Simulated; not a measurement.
**Cu32I33 (charge +1): geometry relaxation (part 1 of 3)**

Cu32I33 (defect cell, 65 atoms in the cell, total charge +1), computed with DFT, PBEsol, PAW, plane waves.

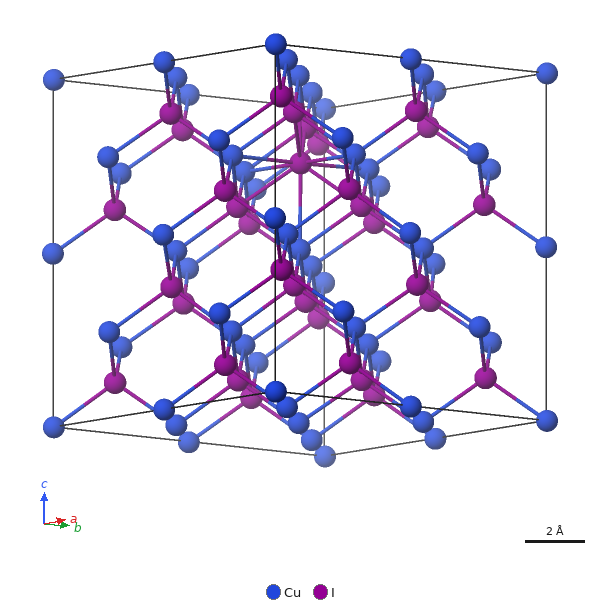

Fig. 1: The structure as given in the input (ball-and-stick view of the cell of the calculation, seen at an oblique angle). Near neighbours in the crystal (not all of them lie inside the picture): Cu has 4 I at 2.49 to 2.64 Å; Cu has 5 I at 2.48 to 3.00 Å; I has 4 Cu at 2.48 to 2.65 Å; I has 4 Cu at 2.53 to 2.63 Å and 1 I at 2.56 to 2.61 Å; I has 6 Cu at 2.96 to 3.00 Å and 4 I at 2.56 to 2.61 Å.

### Input file
```yaml
crystal:
  lattice:
    - [11.881670, 0.000000, 0.000000]
    - [0.000000, 11.881670, 0.000000]
    - [0.000000, 0.000000, 11.881670]
  atoms:
    - { symbol: Cu, position: [0.001068, 0.001449, 0.998959] }
    - { symbol: Cu, position: [0.000664, 0.998466, 0.498497] }
    - { symbol: Cu, position: [0.000594, 0.499673, 0.997846] }
    - { symbol: Cu, position: [0.999876, 0.497575, 0.497695] }
    - { symbol: Cu, position: [0.502310, 0.998020, 0.998293] }
    - { symbol: Cu, position: [0.496508, 0.999155, 0.502183] }
    - { symbol: Cu, position: [0.499585, 0.496598, 0.001453], spin: 0.182 }
    - { symbol: Cu, position: [0.499418, 0.500716, 0.500965], spin: 0.182 }
    - { symbol: Cu, position: [0.248762, 0.250548, 0.000589] }
    - { symbol: Cu, position: [0.251780, 0.247929, 0.501681] }
    - { symbol: Cu, position: [0.250752, 0.748159, 0.999122] }
    - { symbol: Cu, position: [0.250246, 0.747689, 0.499192] }
    - { symbol: Cu, position: [0.748422, 0.249189, 0.000869] }
    - { symbol: Cu, position: [0.748870, 0.250865, 0.499346] }
    - { symbol: Cu, position: [0.749377, 0.751064, 0.000774] }
    - { symbol: Cu, position: [0.751221, 0.748713, 0.500240] }
    - { symbol: Cu, position: [0.248943, 0.002779, 0.247917] }
    - { symbol: Cu, position: [0.246587, 0.000672, 0.751368] }
    - { symbol: Cu, position: [0.251466, 0.499199, 0.251623] }
    - { symbol: Cu, position: [0.248321, 0.501704, 0.750616], spin: 0.182 }
    - { symbol: Cu, position: [0.747472, 0.002008, 0.250134] }
    - { symbol: Cu, position: [0.746764, 0.999967, 0.748329] }
    - { symbol: Cu, position: [0.751739, 0.498214, 0.250669] }
    - { symbol: Cu, position: [0.750669, 0.497891, 0.749382], spin: 0.182 }
    - { symbol: Cu, position: [0.000955, 0.250733, 0.250589] }
    - { symbol: Cu, position: [0.998037, 0.250384, 0.750614] }
    - { symbol: Cu, position: [0.000335, 0.753443, 0.248213] }
    - { symbol: Cu, position: [0.998578, 0.748351, 0.747415] }
    - { symbol: Cu, position: [0.500325, 0.248197, 0.244895] }
    - { symbol: Cu, position: [0.500336, 0.250932, 0.751000], spin: 0.182 }
    - { symbol: Cu, position: [0.499031, 0.751950, 0.249528] }
    - { symbol: Cu, position: [0.502806, 0.751055, 0.753429], spin: 0.182 }
    - { symbol: I, position: [0.126349, 0.124676, 0.124884] }
    - { symbol: I, position: [0.124674, 0.125126, 0.622411] }
    - { symbol: I, position: [0.126512, 0.627099, 0.123648] }
    - { symbol: I, position: [0.122546, 0.623552, 0.624475] }
    - { symbol: I, position: [0.627066, 0.121232, 0.124757] }
    - { symbol: I, position: [0.622724, 0.123865, 0.626754] }
    - { symbol: I, position: [0.625648, 0.626103, 0.123760] }
    - { symbol: I, position: [0.625081, 0.625004, 0.624516], spin: 0.182 }
    - { symbol: I, position: [0.376325, 0.373829, 0.127201] }
    - { symbol: I, position: [0.376270, 0.371119, 0.625977], spin: 0.182 }
    - { symbol: I, position: [0.375313, 0.876663, 0.127014] }
    - { symbol: I, position: [0.374138, 0.877872, 0.622980] }
    - { symbol: I, position: [0.877881, 0.376074, 0.125497] }
    - { symbol: I, position: [0.874551, 0.375737, 0.627016] }
    - { symbol: I, position: [0.873984, 0.878696, 0.125208] }
    - { symbol: I, position: [0.872355, 0.875543, 0.623608] }
    - { symbol: I, position: [0.379960, 0.125258, 0.374459] }
    - { symbol: I, position: [0.374546, 0.126465, 0.874412] }
    - { symbol: I, position: [0.374490, 0.624839, 0.374808] }
    - { symbol: I, position: [0.373209, 0.624334, 0.874817], spin: 0.182 }
    - { symbol: I, position: [0.874892, 0.126038, 0.373642] }
    - { symbol: I, position: [0.877199, 0.122358, 0.872251] }
    - { symbol: I, position: [0.876432, 0.625158, 0.372349] }
    - { symbol: I, position: [0.873424, 0.622859, 0.872594] }
    - { symbol: I, position: [0.128301, 0.376159, 0.374113] }
    - { symbol: I, position: [0.126300, 0.374113, 0.873141] }
    - { symbol: I, position: [0.125835, 0.876204, 0.373893] }
    - { symbol: I, position: [0.124018, 0.876257, 0.874149] }
    - { symbol: I, position: [0.627602, 0.375419, 0.374870] }
    - { symbol: I, position: [0.629037, 0.373198, 0.873577], spin: 0.182 }
    - { symbol: I, position: [0.626957, 0.877626, 0.372292] }
    - { symbol: I, position: [0.618658, 0.875799, 0.873835] }
    - { symbol: I, position: [0.500817, 0.502137, 0.749921], spin: 0.182 }
  symmetry: { detect: false }
kpoints:
  mp_grid: { grid: [1, 1, 1], shift: [0.25, 0.25, 0.25] }
hamiltonian:
  xc: pbesol
total_charge: 1
magnetization:
  spin_polarized: true
scf:
  occupations: { method: fermi_dirac, width: 0.01 }
relax:
  f_tol: 0.03
  max_steps: 80
  escape_saddle: false
  adjacent_minimum: "off"
output:
  forces: true
  eigenvalues: true
  populations: true
  charged_corrections: { epsilon: 6.5 }
```

Machine: 1 × NVIDIA H100 80GB HBM3, 11 threads of AMD EPYC, 170 GiB of memory available, shared host.

Launch command:
```bash
dft run in.yaml --threads 11 --pin off --max-ram 161500MiB --runs-dir r --events-out ev --progress --plain --backend cuda --devices 0, --max-vram 75GiB
```

### Log
```
Pseudopotentials: kind: paw
Functional definition: PBEsol
  exchange = pbesol_x
  correlation = pbesol_c
Crystal: 65 atoms, lattice volume = 1677.384 Å³
Basis set: ecut = 420 eV, 32795 PW (Γ), exchange–correlation on 160×160×160 points (8 copies of the dense FFT grid, shifted against one another)
Bands: 703, of which v1, the nominal top of the filled ones, is band 584 counted from 1 (583 counted from 0)
Symmetry: 1 space group operations
k-points: 1
Non-local potential: Cu, projectors of the file, l = 0: 3, l = 1: 2, l = 2: 3, l = 3: 1
Non-local potential: I, projectors of the file, l = 0: 2, l = 1: 2, l = 2: 2, l = 3: 2
PAW form: soft (Blöchl's): semilocal exchange-correlation on the pseudo side does not see the compensation charge
PAW frozen core: Cu, regenerated for the run's functional, and the local potential with it (the file was generated under x = pbe(κ = 0.804, μ = 0.2195149727645171), c = pbe(β = 0.06672455060314922))
PAW frozen core: I, regenerated for the run's functional, and the local potential with it (the file was generated under x = pbe(κ = 0.804, μ = 0.2195149727645171), c = pbe(β = 0.06672455060314922))
PAW one-centre angular grid: Cu, 590 points (default); XC on 64 Gauss nodes
PAW one-centre angular grid: I, 590 points (default); XC on 64 Gauss nodes
Initial density: superposition of atomic densities (chi_scale 0.1, normalization cell, long waves kept (reshape's long-wave potential 0.08 eV rms))
Starting moments: Σ|m| = 2.002 μB on 11 of 65 sites
Initial wavefunctions: pseudopotential atomic-orbital guess
Functional: x = pbesol(κ = 0.804, μ = 0.12345679012345678), c = pbesol(β = 0.046)
iter 1 solved again at ethr=1.83e-3 eV; its pass at ethr=3.10e-3 eV (dr2=2.14e1 eV) is discarded
SCF iter   1: F=—  HF=-456117.904449 eV  |F-HF|=—  |Δ(HF+E_count)|=         —  Δρ=2.14e-2 (↑2.14e-2 ↓1.73e-2)  dr2=2.15e1  dr2_m=4.18e-1  M=0.438 μB ∫|m|=0.569 μB  β_m=0.30  ethr=1.83e-3  ⟨swp⟩=4.0  Hψ=7132  notcnv=0
preconditioner: auto → Resta (q_TF=auto, 2.569 Å⁻¹)  ε∞=7.0  [insulator: Δε(μ)=0.025 eV  Ē_g=8.923 eV  σ=0.010 eV  W_gap=0.56  n_scr=460 (ndim 8)  ℏωp=21.9 eV  f_vac=0.128  D(μ)=34.51/eV (n_scr^D=202)  ε∞_Penn≈7.0]
spin=Collinear: Resta preconditioning applied to the charge; magnetization (m = ρ↑ − ρ↓) channel mixes plain (no charge-response kernel on spin).
SCF iter   2: F=—  HF=-456114.715103 eV  |F-HF|=—  |Δ(HF+E_count)|=    3.19e0  Δρ=1.08e-2 (↑1.08e-2 ↓9.93e-3)  dr2=8.53e0  dr2_m=1.93e-1  M=1.441 μB ∫|m|=1.496 μB  β_m=0.30  ethr=1.83e-3  ⟨swp⟩=2.0  Hψ=1968  notcnv=0
preconditioner: auto → Kerker (q_TF=auto, 2.569 Å⁻¹)  [metal: Δε(μ)=0.020 eV  Ē_g=9.044 eV  σ=0.010 eV  W_gap=0.46  n_scr=460 (ndim 8)  ℏωp=21.9 eV  f_vac=0.132  D(μ)=41.26/eV (n_scr^D=250)]
spin=Collinear: Kerker preconditioning applied to the charge; magnetization (m = ρ↑ − ρ↓) channel mixes plain (no charge-response kernel on spin).
SCF iter   3: F=—  HF=-456112.888313 eV  |F-HF|=—  |Δ(HF+E_count)|=    1.83e0  Δρ=6.68e-3 (↑6.68e-3 ↓5.95e-3)  dr2=2.01e0  dr2_m=9.90e-2  M=1.935 μB ∫|m|=1.987 μB  β_m=0.30  ethr=7.31e-4  ⟨swp⟩=3.5  Hψ=2359  notcnv=0  defer=220
SCF iter   4: F=—  HF=-456112.535086 eV  |F-HF|=—  |Δ(HF+E_count)|=   3.53e-1  Δρ=2.59e-3 (↑2.38e-3 ↓2.59e-3)  dr2=2.32e-1  dr2_m=5.73e-2  M=1.998 μB ∫|m|=2.044 μB  β_m=0.30  ethr=1.72e-4  ⟨swp⟩=5.0  Hψ=1818  notcnv=0  defer=220
SCF iter   5: F=—  HF=-456112.490862 eV  |F-HF|=—  |Δ(HF+E_count)|=   4.42e-2  Δρ=1.70e-3 (↑1.70e-3 ↓1.50e-3)  dr2=8.51e-2  dr2_m=3.03e-2  M=1.999 μB ∫|m|=2.051 μB  β_m=0.30  ethr=1.98e-5  ⟨swp⟩=2.5  Hψ=2549  notcnv=0  defer=220
SCF iter   6: F=—  HF=-456112.517224 eV  |F-HF|=—  |Δ(HF+E_count)|=   2.64e-2  Δρ=1.24e-3 (↑1.13e-3 ↓1.24e-3)  dr2=2.86e-2  dr2_m=1.67e-2  M=2.000 μB ∫|m|=2.055 μB  β_m=0.30  ethr=7.29e-6  ⟨swp⟩=4.0  Hψ=2132  notcnv=0  defer=220
SCF iter   7: F=—  HF=-456112.526726 eV  |F-HF|=—  |Δ(HF+E_count)|=   9.50e-3  Δρ=9.07e-4 (↑9.00e-4 ↓9.07e-4)  dr2=1.62e-2  dr2_m=8.97e-3  M=2.000 μB ∫|m|=2.060 μB  β_m=0.30  ethr=2.45e-6  ⟨swp⟩=2.5  Hψ=1939  notcnv=0  defer=220
Mixer restart at iter 7: flushing history
spin-set hold released at iteration 7 (site moments contracting): the magnetisation degrees of freedom join the quasi-Newton model from the next iteration; the mixer history was flushed
SCF iter   8: F=—  HF=-456112.523325 eV  |F-HF|=—  |Δ(HF+E_count)|=   3.40e-3  Δρ=6.66e-4 (↑6.32e-4 ↓6.66e-4)  dr2=9.76e-3  dr2_m=4.91e-3  M=2.000 μB ∫|m|=2.063 μB  β_m=0.63  ethr=1.38e-6  ⟨swp⟩=2.0  Hψ=1935  notcnv=0  defer=220
preconditioner: auto → Resta (q_TF=auto, 2.569 Å⁻¹)  ε∞=6.9  [insulator: Δε(μ)=0.085 eV  Ē_g=9.007 eV  σ=0.010 eV  W_gap=0.97  n_scr=460 (ndim 8)  ℏωp=21.9 eV  f_vac=0.150  D(μ)=2.79/eV (n_scr^D=6)  ε∞_Penn≈6.9]
spin=Collinear: Resta preconditioning applied to the charge; magnetization (m = ρ↑ − ρ↓) channel mixes plain (no charge-response kernel on spin).
SCF iter   9: F=—  HF=-456112.527725 eV  |F-HF|=—  |Δ(HF+E_count)|=   4.40e-3  Δρ=3.65e-4 (↑3.19e-4 ↓3.65e-4)  dr2=6.53e-3  dr2_m=1.35e-4  M=2.000 μB ∫|m|=2.071 μB  β_m=0.56  ethr=8.35e-7  ⟨swp⟩=3.0  Hψ=2944  notcnv=0  defer=220
SCF iter  10: F=—  HF=-456112.527261 eV  |F-HF|=—  |Δ(HF+E_count)|=   4.64e-4  Δρ=1.92e-4 (↑1.86e-4 ↓1.92e-4)  dr2=1.96e-3  dr2_m=1.56e-5  M=2.000 μB ∫|m|=2.071 μB  β_m=0.59  ethr=5.59e-7  ⟨swp⟩=2.0  Hψ=2580  notcnv=0  defer=220
SCF iter  11: F=—  HF=-456112.527566 eV  |F-HF|=—  |Δ(HF+E_count)|=   3.06e-4  Δρ=1.07e-4 (↑1.07e-4 ↓1.07e-4)  dr2=6.19e-4  dr2_m=1.10e-6  M=2.000 μB ∫|m|=2.072 μB  β_m=0.70  ethr=1.68e-7  ⟨swp⟩=2.0  Hψ=2337  notcnv=0  defer=220
SCF iter  12: F=—  HF=-456112.527830 eV  |F-HF|=—  |Δ(HF+E_count)|=   2.63e-4  Δρ=1.37e-4 (↑1.14e-4 ↓1.37e-4)  dr2=7.38e-4  dr2_m=4.52e-6  M=2.000 μB ∫|m|=2.072 μB  β_m=0.52  ethr=5.30e-8  ⟨swp⟩=2.0  Hψ=2355  notcnv=0  defer=220
SCF iter  13: F=—  HF=-456112.527723 eV  |F-HF|=—  |Δ(HF+E_count)|=   1.07e-4  Δρ=2.20e-5 (↑2.20e-5 ↓2.06e-5)  dr2=2.47e-5  dr2_m=3.22e-7  M=2.000 μB ∫|m|=2.072 μB  β_m=0.76  ethr=5.30e-8  ⟨swp⟩=2.0  Hψ=2354  notcnv=0  defer=220
SCF iter  14: F=—  HF=-456112.527743 eV  |F-HF|=—  |Δ(HF+E_count)|=   2.04e-5  Δρ=3.38e-5 (↑2.59e-5 ↓3.38e-5)  dr2=4.20e-5  dr2_m=5.45e-7  M=2.000 μB ∫|m|=2.072 μB  β_m=0.76  ethr=1.93e-9  ⟨swp⟩=15.5  Hψ=8585  notcnv=0
SCF iter  15: F=-456112.527733 eV  HF=-456112.527739 eV  |F-HF|=5.61e-6  |Δ(HF+E_count)|=   4.49e-6  Δρ=1.12e-5 (↑9.63e-6 ↓1.12e-5)  dr2=5.14e-6  dr2_m=8.47e-8  M=2.000 μB ∫|m|=2.072 μB  ethr=1.93e-9  ⟨swp⟩=3.0  Hψ=4523  notcnv=0
SCF 1 converged in 15 iterations: F = -456112.527733 eV  dr2 = 5.14e-6
  greatest PAW one-centre occupation: 1.000 electrons in one spin orbital (limit 2), on the I atom at site 64 (counted from 0), in its partial waves of l = 2
relax step   1: F+E_penalty+E_count = -456112.52773335 eV  Δ(F+E_penalty+E_count) = +0.000e0 eV  max|allowed force component| = 4.056e0 eV/Å  Δτ_max = 0.0000 Å  (15 SCF iters, dr2 threshold 2.25e-5 eV, accepted)
Initial density: handed on by an earlier stage of this run
Starting moments: Σ|m| = 2.002 μB on 11 of 65 sites; this step starts from the density that it was given
Initial wavefunctions: those handed on with the density
iter 1 solved again at ethr=7.69e-5 eV; its pass at ethr=3.10e-3 eV (dr2=8.99e-1 eV) is discarded
SCF iter   1: F=—  HF=-456116.160628 eV  |F-HF|=—  |Δ(HF+E_count)|=         —  Δρ=3.23e-3 (↑2.75e-3 ↓3.23e-3)  dr2=9.35e-1  dr2_m=3.62e-2  M=1.995 μB ∫|m|=2.075 μB  β_m=0.30  ethr=7.69e-5  ⟨swp⟩=2.0  Hψ=5180  notcnv=0  defer=228
preconditioner: auto → Resta (q_TF=auto, 2.569 Å⁻¹)  ε∞=6.9  [insulator: Δε(μ)=0.121 eV  Ē_g=9.005 eV  σ=0.010 eV  W_gap=1.00  n_scr=460 (ndim 8)  ℏωp=21.9 eV  f_vac=0.150  D(μ)=0.50/eV (n_scr^D=0)  ε∞_Penn≈6.9]
spin=Collinear: Resta preconditioning applied to the charge; magnetization (m = ρ↑ − ρ↓) channel mixes plain (no charge-response kernel on spin).
relax step   2: F+E_penalty+E_count = -456116.05409302 eV  Δ(F+E_penalty+E_count) = -3.526e0 eV  max|allowed force component| = 1.917e0 eV/Å  Δτ_max = 0.1949 Å  (9 SCF iters, dr2 threshold 1.00e-4 eV, accepted)
preconditioner: auto → Resta (q_TF=auto, 2.569 Å⁻¹)  ε∞=6.9  [insulator: Δε(μ)=0.096 eV  Ē_g=9.011 eV  σ=0.010 eV  W_gap=0.98  n_scr=460 (ndim 8)  ℏωp=21.9 eV  f_vac=0.148  D(μ)=2.23/eV (n_scr^D=0)  ε∞_Penn≈6.9]
spin=Collinear: Resta preconditioning applied to the charge; magnetization (m = ρ↑ − ρ↓) channel mixes plain (no charge-response kernel on spin).
relax step   3: F+E_penalty+E_count = -456117.85735413 eV  Δ(F+E_penalty+E_count) = -1.803e0 eV  max|allowed force component| = 7.435e-1 eV/Å  Δτ_max = 0.1948 Å  (9 SCF iters, dr2 threshold 1.00e-4 eV, accepted)
preconditioner: auto → Resta (q_TF=auto, 2.569 Å⁻¹)  ε∞=6.9  [insulator: Δε(μ)=0.083 eV  Ē_g=9.011 eV  σ=0.010 eV  W_gap=0.97  n_scr=460 (ndim 8)  ℏωp=21.9 eV  f_vac=0.146  D(μ)=4.15/eV (n_scr^D=6)  ε∞_Penn≈6.9]
spin=Collinear: Resta preconditioning applied to the charge; magnetization (m = ρ↑ − ρ↓) channel mixes plain (no charge-response kernel on spin).
relax step   4: F+E_penalty+E_count = -456118.80686154 eV  Δ(F+E_penalty+E_count) = -9.495e-1 eV  max|allowed force component| = 4.810e-1 eV/Å  Δτ_max = 0.1960 Å  (9 SCF iters, dr2 threshold 8.32e-5 eV, accepted)
preconditioner: auto → Resta (q_TF=auto, 2.569 Å⁻¹)  ε∞=6.9  [insulator: Δε(μ)=0.080 eV  Ē_g=9.009 eV  σ=0.010 eV  W_gap=0.96  n_scr=460 (ndim 8)  ℏωp=21.9 eV  f_vac=0.144  D(μ)=4.38/eV (n_scr^D=6)  ε∞_Penn≈6.9]
spin=Collinear: Resta preconditioning applied to the charge; magnetization (m = ρ↑ − ρ↓) channel mixes plain (no charge-response kernel on spin).
relax step   5: F+E_penalty+E_count = -456119.26665694 eV  Δ(F+E_penalty+E_count) = -4.598e-1 eV  max|allowed force component| = 3.571e-1 eV/Å  Δτ_max = 0.1953 Å  (10 SCF iters, dr2 threshold 3.48e-5 eV, accepted)
preconditioner: auto → Resta (q_TF=auto, 2.569 Å⁻¹)  ε∞=6.9  [insulator: Δε(μ)=0.082 eV  Ē_g=9.020 eV  σ=0.010 eV  W_gap=0.97  n_scr=460 (ndim 8)  ℏωp=21.9 eV  f_vac=0.143  D(μ)=3.98/eV (n_scr^D=6)  ε∞_Penn≈6.9]
spin=Collinear: Resta preconditioning applied to the charge; magnetization (m = ρ↑ − ρ↓) channel mixes plain (no charge-response kernel on spin).
relax step   6: F+E_penalty+E_count = -456119.50337671 eV  Δ(F+E_penalty+E_count) = -2.367e-1 eV  max|allowed force component| = 3.335e-1 eV/Å  Δτ_max = 0.2000 Å  (8 SCF iters, dr2 threshold 5.34e-5 eV, accepted)
preconditioner: auto → Resta (q_TF=auto, 2.569 Å⁻¹)  ε∞=6.9  [insulator: Δε(μ)=0.082 eV  Ē_g=9.027 eV  σ=0.010 eV  W_gap=0.97  n_scr=460 (ndim 8)  ℏωp=21.9 eV  f_vac=0.143  D(μ)=3.93/eV (n_scr^D=6)  ε∞_Penn≈6.9]
spin=Collinear: Resta preconditioning applied to the charge; magnetization (m = ρ↑ − ρ↓) channel mixes plain (no charge-response kernel on spin).
relax step   7: F+E_penalty+E_count = -456119.71815196 eV  Δ(F+E_penalty+E_count) = -2.148e-1 eV  max|allowed force component| = 2.370e-1 eV/Å  Δτ_max = 0.1948 Å  (8 SCF iters, dr2 threshold 6.13e-5 eV, accepted)
preconditioner: auto → Resta (q_TF=auto, 2.569 Å⁻¹)  ε∞=6.9  [insulator: Δε(μ)=0.083 eV  Ē_g=9.035 eV  σ=0.010 eV  W_gap=0.97  n_scr=460 (ndim 8)  ℏωp=21.9 eV  f_vac=0.143  D(μ)=3.68/eV (n_scr^D=6)  ε∞_Penn≈6.9]
spin=Collinear: Resta preconditioning applied to the charge; magnetization (m = ρ↑ − ρ↓) channel mixes plain (no charge-response kernel on spin).
```

The PBEsol relaxation behind this (65 atoms in its input) took 55 s on one NVIDIA H100 GPU, with 11 threads of AMD EPYC 7R13. The machine was shared, so the time is rough. The program was a development build.
